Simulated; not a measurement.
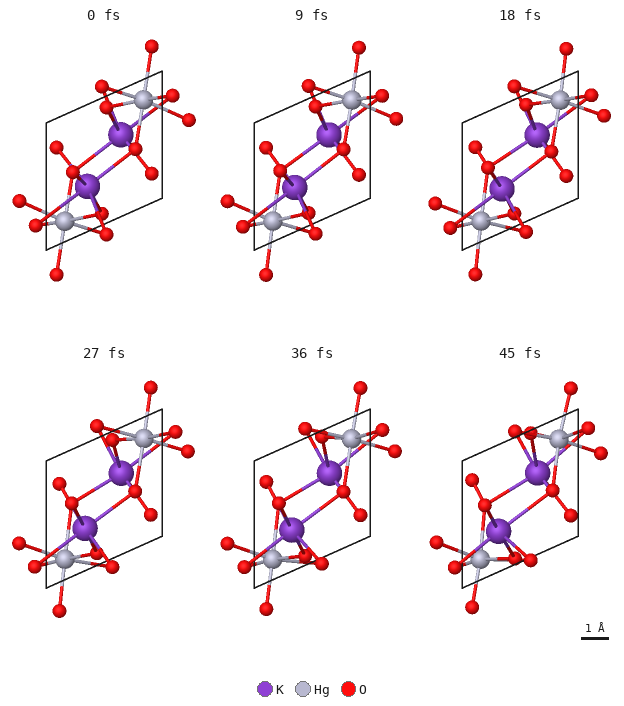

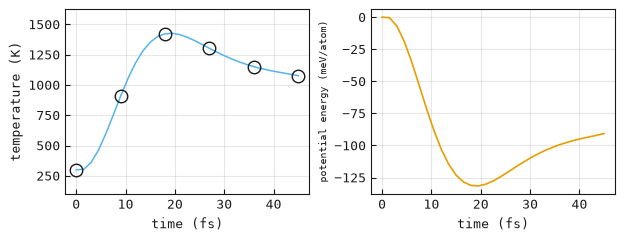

First-principles dynamics of a 10-atom cell of KHgO3, 45 fs long. Frames and the history of the run. Style: ball-and-stick. Shown: the reduced simulation cell, along the c axis. Bonds to atoms that aren't drawn are left out. Lengths and directions refer to the drawn axes.

Theory: DFT, PAW plane waves, PBE. Settings: plane-wave cutoff 420 eV; k-point mesh 4 × 3 × 3; Fermi-Dirac smearing 0.05 eV; constant energy (NVE); velocities drawn for 300 K; time step 1.5 fs.

Input
```yaml
crystal:
  lattice:
    - [2.07677054, -4.8536517, -1.19e-06]
    - [2.07677054, -1.9825226, -4.43029784]
    - [4.63338627, 4.85365183, 1.27e-06]
  atoms:
    - { symbol: K, position: [0.712, 0.644, 0.068] }
    - { symbol: K, position: [0.288, 0.356, 0.932] }
    - { symbol: Hg, position: [0.322, 0.839, 0.483] }
    - { symbol: Hg, position: [0.678, 0.161, 0.517] }
    - { symbol: O, position: [0.75, 0.77, 0.66] }
    - { symbol: O, position: [0.14, 0.09, 0.66] }
    - { symbol: O, position: [0.43, 0.48, 0.66] }
    - { symbol: O, position: [0.25, 0.23, 0.34] }
    - { symbol: O, position: [0.86, 0.91, 0.34] }
    - { symbol: O, position: [0.57, 0.52, 0.34] }
kpoints:
  mp_grid: { grid: [4, 3, 3] }
magnetization:
  spin_polarized: false
scf:
  occupations: { method: fermi_dirac, width: 0.05 }
hamiltonian:
  pseudopotentials: { kind: paw }
  xc: pbe
basis:
  ecutwfc: 420
md:
  timestep: 1.5
  n_steps: 30
  ensemble: nve
  temperature: 300.0
  initial_velocities: maxwell_boltzmann
  seed: 347636
```

Run as
```bash
dft run input.yaml --threads 2 --pin off --max-ram 2560MiB --backend cpu --events-out ev --progress --plain --runs-dir out
```

Question: What happens in this trajectory?

Answer: Root-mean-square distances from the starting positions over the second half, with the common drift of all atoms taken out: O 0.41 Å, K 0.26 Å, Hg 0.04 Å. The run lasts only 45 fs, too short to tell vibration from diffusion. The mean temperature in the second half is 1204 K (standard deviation 100 K). It is well above the start because potential energy is released as heat. The potential energy is still drifting at the end, so the run hasn't reached equilibrium. The potential energy in the second half lies on average 106 meV per atom below the first frame.

Limits of the set-up: the k-point mesh is coarse for a cell with partly filled bands.

Cost: 3.2 min on 2 threads of Arm Neoverse V1 (shared host), peak memory 0.52 GiB.
